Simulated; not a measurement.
# Molecular dynamics of SiHF (part 1 of 3)

System: SiHF.
Method: UKS PBE/def2-SVP.

It belongs to a series of runs on one base structure; here: dynamics from the last frame of an earlier run. Figures and captions count atoms from 1; the log counts them from 0 in places.

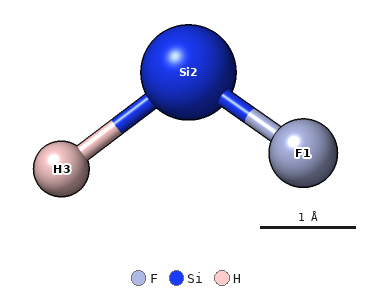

Fig. 1: The starting structure (ball-and-stick view, seen at a tilt; atoms are numbered from 1 in the order of the input). Bond lengths as drawn: F–Si 1.60 Å and H–Si 1.69 Å.

The input:
```yaml
crystal:
  periodic: [false, false, false]
  atoms:
    - { symbol: F, position_ang: [-1.103454, 0.052301, -0.606553] }
    - { symbol: Si, position_ang: [0.173118, 0.619025, 0.16508] }
    - { symbol: H, position_ang: [1.165091, -0.684027, 0.570471] }
magnetization:
  spin_polarized: true
basis:
  gaussian: { orbitals: def2-SVP }
hamiltonian:
  xc: pbe
md:
  timestep: 0.25
  n_steps: 150
  ensemble: nve
  temperature: 1000.0
  initial_velocities: maxwell_boltzmann
  seed: 741198
```

Hardware: 1 thread of Intel Xeon (Granite Rapids), 192 GiB of memory available, shared host.

Run as:
```bash
dft run input.yaml --threads 1 --pin off --max-ram 2048MiB --backend cpu --events-out ev --progress --plain --runs-dir out
```

What the program printed:
```
Engine: dft, x86_64-unknown-linux-gnu
Functional definition: PBE
  parameter kappa = 0.804
  parameter beta = 0.06672455060314922
  exchange = pbe_x(kappa = kappa, mu = beta*pi^2/3)
  correlation = pbe_c(beta = beta)
402 factors; their error is unknown
mean field evaluation 1: about -10597.1753 eV, gradient 2.2e1 eV
mean field evaluation 2: about -10587.1844 eV, gradient 5.9e1 eV
mean field evaluation 4: about -10598.7768 eV, gradient 2.0e0 eV
mean field evaluation 8: about -10598.7747 eV, gradient 1.4e-2 eV
mean field evaluation 16: about -10598.6140 eV, gradient 1.6e0 eV
mean field -10598.77466342 eV, -389.4977847731 hartree, gradient 5.3e-6 eV, S^2 0.000000; 1 other end points of the search recorded, 0 dependent functions left out
the calculation of the forces begins
reference -10598.77468952 eV, -389.4977857322 hartree; 12, 12 occupied and 25, 25 virtual orbitals, 402 factors
md step     0: t =     0.00 fs  T =  1000.0 K  F+E_penalty+E_count = -10598.77466342 eV  E_kin = 0.129260 eV  conserved = -10598.64540342 eV  (37 SCF iters)
these checks for a lower state are left out or cut short: starts, cluster_reference, orbital_swaps, neighbouring_geometries, increment
402 factors; their error is unknown
mean field -10598.77677698 eV, -389.4978624451 hartree, gradient 2.1e-5 eV, S^2 0.000000; 0 other end points of the search recorded, 0 dependent functions left out
the calculation of the forces begins
reference -10598.77680307 eV, -389.4978634038 hartree; 12, 12 occupied and 25, 25 virtual orbitals, 402 factors
md step     1: t =     0.25 fs  T =  1016.4 K  F+E_penalty+E_count = -10598.77677698 eV  E_kin = 0.131376 eV  conserved = -10598.64540049 eV  (31 SCF iters)
[... from here on the SCF iterations and repeated set-up lines of each step are left out, up to the last step ...]
md step     2: t =     0.50 fs  T =  1038.0 K  F+E_penalty+E_count = -10598.77957223 eV  E_kin = 0.134174 eV  conserved = -10598.64539834 eV  (31 SCF iters)
md step     3: t =     0.75 fs  T =  1065.2 K  F+E_penalty+E_count = -10598.78308474 eV  E_kin = 0.137688 eV  conserved = -10598.64539698 eV  (31 SCF iters)
md step     4: t =     1.00 fs  T =  1098.1 K  F+E_penalty+E_count = -10598.78733747 eV  E_kin = 0.141941 eV  conserved = -10598.64539644 eV  (31 SCF iters)
md step     5: t =     1.25 fs  T =  1136.8 K  F+E_penalty+E_count = -10598.79234058 eV  E_kin = 0.146944 eV  conserved = -10598.64539686 eV  (30 SCF iters)
md step     6: t =     1.50 fs  T =  1181.3 K  F+E_penalty+E_count = -10598.79809055 eV  E_kin = 0.152693 eV  conserved = -10598.64539800 eV  (31 SCF iters)
md step     7: t =     1.75 fs  T =  1231.4 K  F+E_penalty+E_count = -10598.80457078 eV  E_kin = 0.159171 eV  conserved = -10598.64539999 eV  (31 SCF iters)
md step     8: t =     2.00 fs  T =  1286.9 K  F+E_penalty+E_count = -10598.81175101 eV  E_kin = 0.166348 eV  conserved = -10598.64540284 eV  (31 SCF iters)
md step     9: t =     2.25 fs  T =  1347.5 K  F+E_penalty+E_count = -10598.81958731 eV  E_kin = 0.174181 eV  conserved = -10598.64540653 eV  (31 SCF iters)
md step    10: t =     2.50 fs  T =  1412.7 K  F+E_penalty+E_count = -10598.82802220 eV  E_kin = 0.182611 eV  conserved = -10598.64541107 eV  (31 SCF iters)
md step    11: t =     2.75 fs  T =  1482.0 K  F+E_penalty+E_count = -10598.83698469 eV  E_kin = 0.191568 eV  conserved = -10598.64541645 eV  (30 SCF iters)
md step    12: t =     3.00 fs  T =  1554.8 K  F+E_penalty+E_count = -10598.84639059 eV  E_kin = 0.200968 eV  conserved = -10598.64542263 eV  (31 SCF iters)
md step    13: t =     3.25 fs  T =  1630.2 K  F+E_penalty+E_count = -10598.85614288 eV  E_kin = 0.210713 eV  conserved = -10598.64542960 eV  (31 SCF iters)
md step    14: t =     3.50 fs  T =  1707.4 K  F+E_penalty+E_count = -10598.86613225 eV  E_kin = 0.220695 eV  conserved = -10598.64543729 eV  (31 SCF iters)
md step    15: t =     3.75 fs  T =  1785.5 K  F+E_penalty+E_count = -10598.87623784 eV  E_kin = 0.230792 eV  conserved = -10598.64544567 eV  (31 SCF iters)
md step    16: t =     4.00 fs  T =  1863.5 K  F+E_penalty+E_count = -10598.88632824 eV  E_kin = 0.240874 eV  conserved = -10598.64545465 eV  (30 SCF iters)
md step    17: t =     4.25 fs  T =  1940.3 K  F+E_penalty+E_count = -10598.89626273 eV  E_kin = 0.250799 eV  conserved = -10598.64546414 eV  (30 SCF iters)
md step    18: t =     4.50 fs  T =  2014.7 K  F+E_penalty+E_count = -10598.90589283 eV  E_kin = 0.260419 eV  conserved = -10598.64547402 eV  (30 SCF iters)
md step    19: t =     4.75 fs  T =  2085.6 K  F+E_penalty+E_count = -10598.91506420 eV  E_kin = 0.269580 eV  conserved = -10598.64548414 eV  (30 SCF iters)
md step    20: t =     5.00 fs  T =  2151.7 K  F+E_penalty+E_count = -10598.92361889 eV  E_kin = 0.278125 eV  conserved = -10598.64549436 eV  (30 SCF iters)
md step    21: t =     5.25 fs  T =  2211.8 K  F+E_penalty+E_count = -10598.93139802 eV  E_kin = 0.285894 eV  conserved = -10598.64550442 eV  (30 SCF iters)
md step    22: t =     5.50 fs  T =  2264.7 K  F+E_penalty+E_count = -10598.93824499 eV  E_kin = 0.292731 eV  conserved = -10598.64551419 eV  (30 SCF iters)
md step    23: t =     5.75 fs  T =  2309.2 K  F+E_penalty+E_count = -10598.94400878 eV  E_kin = 0.298485 eV  conserved = -10598.64552336 eV  (36 SCF iters)
md step    24: t =     6.00 fs  T =  2344.2 K  F+E_penalty+E_count = -10598.94854795 eV  E_kin = 0.303016 eV  conserved = -10598.64553169 eV  (30 SCF iters)
md step    25: t =     6.25 fs  T =  2368.8 K  F+E_penalty+E_count = -10598.95173482 eV  E_kin = 0.306196 eV  conserved = -10598.64553890 eV  (30 SCF iters)
md step    26: t =     6.50 fs  T =  2382.1 K  F+E_penalty+E_count = -10598.95345969 eV  E_kin = 0.307915 eV  conserved = -10598.64554468 eV  (30 SCF iters)
md step    27: t =     6.75 fs  T =  2383.5 K  F+E_penalty+E_count = -10598.95363540 eV  E_kin = 0.308087 eV  conserved = -10598.64554875 eV  (30 SCF iters)
md step    28: t =     7.00 fs  T =  2372.4 K  F+E_penalty+E_count = -10598.95220155 eV  E_kin = 0.306651 eV  conserved = -10598.64555087 eV  (30 SCF iters)
md step    29: t =     7.25 fs  T =  2348.6 K  F+E_penalty+E_count = -10598.94912848 eV  E_kin = 0.303578 eV  conserved = -10598.64555080 eV  (30 SCF iters)
md step    30: t =     7.50 fs  T =  2312.2 K  F+E_penalty+E_count = -10598.94442057 eV  E_kin = 0.298872 eV  conserved = -10598.64554835 eV  (30 SCF iters)
md step    31: t =     7.75 fs  T =  2263.5 K  F+E_penalty+E_count = -10598.93811869 eV  E_kin = 0.292575 eV  conserved = -10598.64554326 eV  (29 SCF iters)
md step    32: t =     8.00 fs  T =  2203.1 K  F+E_penalty+E_count = -10598.93030223 eV  E_kin = 0.284766 eV  conserved = -10598.64553596 eV  (29 SCF iters)
md step    33: t =     8.25 fs  T =  2131.8 K  F+E_penalty+E_count = -10598.92108809 eV  E_kin = 0.275562 eV  conserved = -10598.64552656 eV  (30 SCF iters)
md step    34: t =     8.50 fs  T =  2051.0 K  F+E_penalty+E_count = -10598.91062869 eV  E_kin = 0.265114 eV  conserved = -10598.64551463 eV  (30 SCF iters)
md step    35: t =     8.75 fs  T =  1962.0 K  F+E_penalty+E_count = -10598.89911044 eV  E_kin = 0.253609 eV  conserved = -10598.64550107 eV  (30 SCF iters)
md step    36: t =     9.00 fs  T =  1866.5 K  F+E_penalty+E_count = -10598.88674667 eV  E_kin = 0.241261 eV  conserved = -10598.64548614 eV  (30 SCF iters)
md step    37: t =     9.25 fs  T =  1766.2 K  F+E_penalty+E_count = -10598.87377175 eV  E_kin = 0.228301 eV  conserved = -10598.64547039 eV  (30 SCF iters)
md step    38: t =     9.50 fs  T =  1663.1 K  F+E_penalty+E_count = -10598.86043247 eV  E_kin = 0.214978 eV  conserved = -10598.64545413 eV  (30 SCF iters)
md step    39: t =     9.75 fs  T =  1559.2 K  F+E_penalty+E_count = -10598.84698009 eV  E_kin = 0.201542 eV  conserved = -10598.64543850 eV  (30 SCF iters)
md step    40: t =    10.00 fs  T =  1456.3 K  F+E_penalty+E_count = -10598.83365919 eV  E_kin = 0.188235 eV  conserved = -10598.64542386 eV  (29 SCF iters)
md step    41: t =    10.25 fs  T =  1356.1 K  F+E_penalty+E_count = -10598.82069930 eV  E_kin = 0.175289 eV  conserved = -10598.64541075 eV  (30 SCF iters)
md step    42: t =    10.50 fs  T =  1260.3 K  F+E_penalty+E_count = -10598.80830600 eV  E_kin = 0.162906 eV  conserved = -10598.64539964 eV  (29 SCF iters)
md step    43: t =    10.75 fs  T =  1170.2 K  F+E_penalty+E_count = -10598.79665366 eV  E_kin = 0.151263 eV  conserved = -10598.64539089 eV  (30 SCF iters)
md step    44: t =    11.00 fs  T =  1086.9 K  F+E_penalty+E_count = -10598.78587998 eV  E_kin = 0.140495 eV  conserved = -10598.64538467 eV  (30 SCF iters)
md step    45: t =    11.25 fs  T =  1011.2 K  F+E_penalty+E_count = -10598.77608286 eV  E_kin = 0.130702 eV  conserved = -10598.64538110 eV  (30 SCF iters)
md step    46: t =    11.50 fs  T =   943.4 K  F+E_penalty+E_count = -10598.76731925 eV  E_kin = 0.121939 eV  conserved = -10598.64538001 eV  (30 SCF iters)
md step    47: t =    11.75 fs  T =   883.7 K  F+E_penalty+E_count = -10598.75960684 eV  E_kin = 0.114226 eV  conserved = -10598.64538117 eV  (30 SCF iters)
md step    48: t =    12.00 fs  T =   832.0 K  F+E_penalty+E_count = -10598.75292743 eV  E_kin = 0.107543 eV  conserved = -10598.64538426 eV  (35 SCF iters)
md step    49: t =    12.25 fs  T =   787.9 K  F+E_penalty+E_count = -10598.74723210 eV  E_kin = 0.101843 eV  conserved = -10598.64538885 eV  (30 SCF iters)
md step    50: t =    12.50 fs  T =   750.8 K  F+E_penalty+E_count = -10598.74244764 eV  E_kin = 0.097053 eV  conserved = -10598.64539449 eV  (25 SCF iters)
md step    51: t =    12.75 fs  T =   720.1 K  F+E_penalty+E_count = -10598.73848385 eV  E_kin = 0.093083 eV  conserved = -10598.64540097 eV  (26 SCF iters)
md step    52: t =    13.00 fs  T =   695.0 K  F+E_penalty+E_count = -10598.73523972 eV  E_kin = 0.089832 eV  conserved = -10598.64540733 eV  (26 SCF iters)
md step    53: t =    13.25 fs  T =   674.6 K  F+E_penalty+E_count = -10598.73261180 eV  E_kin = 0.087198 eV  conserved = -10598.64541348 eV  (25 SCF iters)
md step    54: t =    13.50 fs  T =   658.2 K  F+E_penalty+E_count = -10598.73049923 eV  E_kin = 0.085080 eV  conserved = -10598.64541904 eV  (26 SCF iters)
md step    55: t =    13.75 fs  T =   645.1 K  F+E_penalty+E_count = -10598.72880917 eV  E_kin = 0.083385 eV  conserved = -10598.64542380 eV  (25 SCF iters)
md step    56: t =    14.00 fs  T =   634.6 K  F+E_penalty+E_count = -10598.72746064 eV  E_kin = 0.082033 eV  conserved = -10598.64542760 eV  (25 SCF iters)
md step    57: t =    14.25 fs  T =   626.3 K  F+E_penalty+E_count = -10598.72638702 eV  E_kin = 0.080957 eV  conserved = -10598.64543012 eV  (25 SCF iters)
md step    58: t =    14.50 fs  T =   619.7 K  F+E_penalty+E_count = -10598.72553850 eV  E_kin = 0.080107 eV  conserved = -10598.64543182 eV  (24 SCF iters)
md step    59: t =    14.75 fs  T =   614.6 K  F+E_penalty+E_count = -10598.72488106 eV  E_kin = 0.079449 eV  conserved = -10598.64543250 eV  (25 SCF iters)
md step    60: t =    15.00 fs  T =   610.9 K  F+E_penalty+E_count = -10598.72439707 eV  E_kin = 0.078965 eV  conserved = -10598.64543225 eV  (25 SCF iters)
md step    61: t =    15.25 fs  T =   608.5 K  F+E_penalty+E_count = -10598.72408380 eV  E_kin = 0.078653 eV  conserved = -10598.64543119 eV  (25 SCF iters)
md step    62: t =    15.50 fs  T =   607.5 K  F+E_penalty+E_count = -10598.72395180 eV  E_kin = 0.078522 eV  conserved = -10598.64542944 eV  (25 SCF iters)
md step    63: t =    15.75 fs  T =   608.0 K  F+E_penalty+E_count = -10598.72402279 eV  E_kin = 0.078596 eV  conserved = -10598.64542717 eV  (25 SCF iters)
md step    64: t =    16.00 fs  T =   610.4 K  F+E_penalty+E_count = -10598.72432741 eV  E_kin = 0.078903 eV  conserved = -10598.64542452 eV  (25 SCF iters)
md step    65: t =    16.25 fs  T =   614.9 K  F+E_penalty+E_count = -10598.72490298 eV  E_kin = 0.079481 eV  conserved = -10598.64542163 eV  (25 SCF iters)
md step    66: t =    16.50 fs  T =   621.8 K  F+E_penalty+E_count = -10598.72579116 eV  E_kin = 0.080373 eV  conserved = -10598.64541864 eV  (25 SCF iters)
md step    67: t =    16.75 fs  T =   631.4 K  F+E_penalty+E_count = -10598.72703580 eV  E_kin = 0.081620 eV  conserved = -10598.64541567 eV  (25 SCF iters)
md step    68: t =    17.00 fs  T =   644.2 K  F+E_penalty+E_count = -10598.72868098 eV  E_kin = 0.083268 eV  conserved = -10598.64541284 eV  (25 SCF iters)
md step    69: t =    17.25 fs  T =   660.4 K  F+E_penalty+E_count = -10598.73076920 eV  E_kin = 0.085359 eV  conserved = -10598.64541024 eV  (24 SCF iters)
md step    70: t =    17.50 fs  T =   680.3 K  F+E_penalty+E_count = -10598.73333975 eV  E_kin = 0.087932 eV  conserved = -10598.64540794 eV  (25 SCF iters)
md step    71: t =    17.75 fs  T =   704.2 K  F+E_penalty+E_count = -10598.73642738 eV  E_kin = 0.091021 eV  conserved = -10598.64540603 eV  (25 SCF iters)
md step    72: t =    18.00 fs  T =   732.3 K  F+E_penalty+E_count = -10598.74006109 eV  E_kin = 0.094657 eV  conserved = -10598.64540456 eV  (25 SCF iters)
md step    73: t =    18.25 fs  T =   764.8 K  F+E_penalty+E_count = -10598.74426321 eV  E_kin = 0.098860 eV  conserved = -10598.64540360 eV  (25 SCF iters)
md step    74: t =    18.50 fs  T =   801.8 K  F+E_penalty+E_count = -10598.74904841 eV  E_kin = 0.103645 eV  conserved = -10598.64540312 eV  (25 SCF iters)
md step    75: t =    18.75 fs  T =   843.4 K  F+E_penalty+E_count = -10598.75442331 eV  E_kin = 0.109020 eV  conserved = -10598.64540320 eV  (25 SCF iters)
md step    76: t =    19.00 fs  T =   889.5 K  F+E_penalty+E_count = -10598.76038583 eV  E_kin = 0.114982 eV  conserved = -10598.64540384 eV  (36 SCF iters)
md step    77: t =    19.25 fs  T =   940.1 K  F+E_penalty+E_count = -10598.76692487 eV  E_kin = 0.121520 eV  conserved = -10598.64540505 eV  (25 SCF iters)
md step    78: t =    19.50 fs  T =   995.0 K  F+E_penalty+E_count = -10598.77402010 eV  E_kin = 0.128613 eV  conserved = -10598.64540684 eV  (25 SCF iters)
md step    79: t =    19.75 fs  T =  1053.9 K  F+E_penalty+E_count = -10598.78164185 eV  E_kin = 0.136233 eV  conserved = -10598.64540921 eV  (24 SCF iters)
md step    80: t =    20.00 fs  T =  1116.7 K  F+E_penalty+E_count = -10598.78975114 eV  E_kin = 0.144339 eV  conserved = -10598.64541214 eV  (26 SCF iters)
md step    81: t =    20.25 fs  T =  1182.8 K  F+E_penalty+E_count = -10598.79829983 eV  E_kin = 0.152884 eV  conserved = -10598.64541562 eV  (26 SCF iters)
md step    82: t =    20.50 fs  T =  1251.8 K  F+E_penalty+E_count = -10598.80723090 eV  E_kin = 0.161811 eV  conserved = -10598.64541962 eV  (26 SCF iters)
md step    83: t =    20.75 fs  T =  1323.3 K  F+E_penalty+E_count = -10598.81647882 eV  E_kin = 0.171055 eV  conserved = -10598.64542411 eV  (30 SCF iters)
md step    84: t =    21.00 fs  T =  1396.7 K  F+E_penalty+E_count = -10598.82597011 eV  E_kin = 0.180541 eV  conserved = -10598.64542905 eV  (31 SCF iters)
md step    85: t =    21.25 fs  T =  1471.4 K  F+E_penalty+E_count = -10598.83562403 eV  E_kin = 0.190190 eV  conserved = -10598.64543438 eV  (31 SCF iters)
md step    86: t =    21.50 fs  T =  1546.6 K  F+E_penalty+E_count = -10598.84535338 eV  E_kin = 0.199913 eV  conserved = -10598.64544001 eV  (31 SCF iters)
md step    87: t =    21.75 fs  T =  1621.7 K  F+E_penalty+E_count = -10598.85506557 eV  E_kin = 0.209620 eV  conserved = -10598.64544592 eV  (31 SCF iters)
md step    88: t =    22.00 fs  T =  1695.9 K  F+E_penalty+E_count = -10598.86466368 eV  E_kin = 0.219212 eV  conserved = -10598.64545201 eV  (31 SCF iters)
md step    89: t =    22.25 fs  T =  1768.4 K  F+E_penalty+E_count = -10598.87404783 eV  E_kin = 0.228590 eV  conserved = -10598.64545818 eV  (31 SCF iters)
md step    90: t =    22.50 fs  T =  1838.6 K  F+E_penalty+E_count = -10598.88311665 eV  E_kin = 0.237652 eV  conserved = -10598.64546433 eV  (31 SCF iters)
md step    91: t =    22.75 fs  T =  1905.5 K  F+E_penalty+E_count = -10598.89176894 eV  E_kin = 0.246299 eV  conserved = -10598.64547034 eV  (30 SCF iters)
```

Cost: the PBE/def2-SVP dynamics run behind this (3 atoms in its input) needed 54 s on one thread of Intel Xeon 6975P-C (Granite Rapids). The machine was shared, so the time is rough. The program was a development build.
